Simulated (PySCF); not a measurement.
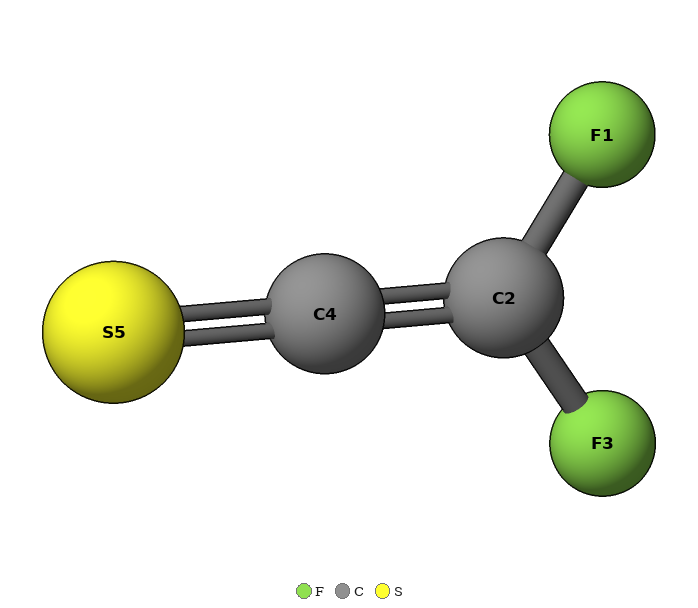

The geometry was computed by an optimisation with PBE0-D3(BJ)/def2-SVP. No frequency run is at hand to confirm it as a minimum. Properties computed with B3LYP/pcJ-1 indirect spin-spin coupling, non-relativistic, gas phase (PySCF 2.14.0). Isotopes: 13C, 19F, 33S.

Give the spin–spin coupling constants of these pairs, with the number of bonds between them: F1/C2, C2/C4, C2/F3, C4/S5, F1/F3, F1/C4, C2/S5, F3/C4, F1/S5, F3/S5.

```tsv
pair	bonds apart	J (Hz)
F1, C2	1	−339.6
C2, C4	1	179.9
C2, F3	1	−339.7
C4, S5	1	−58.0
F1, F3	2	322.6
F1, C4	2	65.8
C2, S5	2	−22.6
F3, C4	2	65.4
F1, S5	3	31.3
F3, S5	3	30.8
```

Density functionals are unreliable for couplings to fluorine, so those rows may be far off.

Timing: the B3LYP/pcJ-1 indirect spin-spin coupling run behind this (5 atoms in its input) took 10 s of wall time on one thread (processor not recorded).
